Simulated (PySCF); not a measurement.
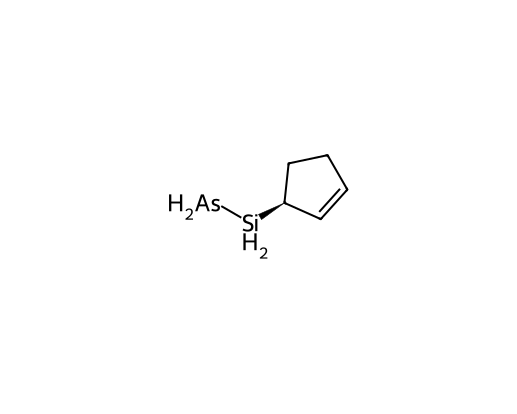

Computed geometry: GFN2-xTB optimisation. No frequency run is at hand to confirm it as a minimum. Method: PBE0/def2-SVPD, gas phase (PySCF 2.14.0). Excitations: vertical, linear response.

Q: What is the HOMO energy (Kohn–Sham orbital)?

A: −6.65 eV.

Q: What is the HOMO–LUMO gap?

A: 6.81 eV.

Q: What is the brightest of the 8 lowest singlets?

A: 6.12 eV.

Q: What is the dipole moment?

A: 0.63 D.

The geometry is semi-empirical. Around As, Si such bond lengths and angles can be off by a tenth of an ångström or more and by several degrees, and values that hang on the shape move with them.

Run time: the TDDFT PBE0/def2-SVPD run behind this (18 atoms in its input) took 2 min of wall time on one thread of Arm Neoverse N1, with a peak memory of 1 GiB. The host was shared with other jobs, which can slow a run.
